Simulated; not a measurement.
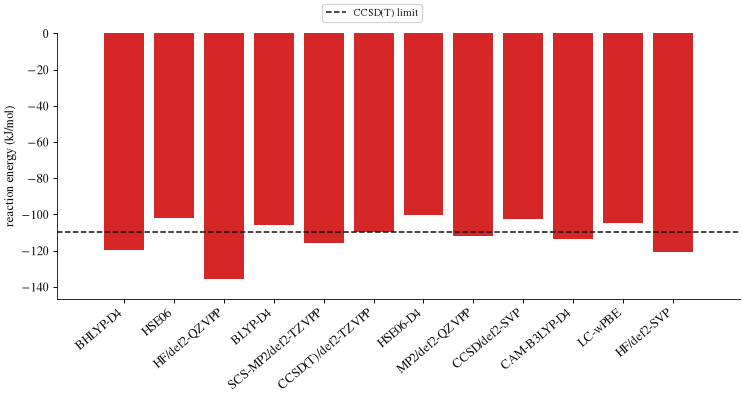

Electronic reaction energy of C₂H₈OSi (CC(O)[SiH3]) + BH₂O₂Cl (OB(O)Cl) → BSiH₄O₂Cl (OB(Cl)O[SiH3]) + C₂H₆O (CCO) (SMILES in brackets) at several levels (functionals in def2-TZVPP unless a basis is named), isolated molecules at PBE0-D4 triple-zeta geometries, minima by their frequencies, no zero-point or thermal terms. The line is frozen-core CCSD(T) at the basis limit (MP2 extrapolated from triple and quadruple zeta, plus CCSD(T) less MP2 in a smaller set). No dispersion term is added to HSE06 and LC-wPBE. The distance of SCS-MP2/def2-TZVPP, CCSD(T)/def2-TZVPP, MP2/def2-QZVPP, CCSD/def2-SVP and HF/def2-SVP to the limit includes basis error.

Q: Which level comes closest to the line (CCSD(T) limit), and which misses most?

A: Closest CCSD(T)/def2-TZVPP (−109.5 kJ/mol), against −109.6 kJ/mol; farthest HF/def2-QZVPP (−135.8 kJ/mol).

Q: What range do the values span, the line included?

A: From −135.8 kJ/mol (HF/def2-QZVPP) to −100.6 kJ/mol (HSE06-D4).

Caveats: one conformer of each flexible molecule.
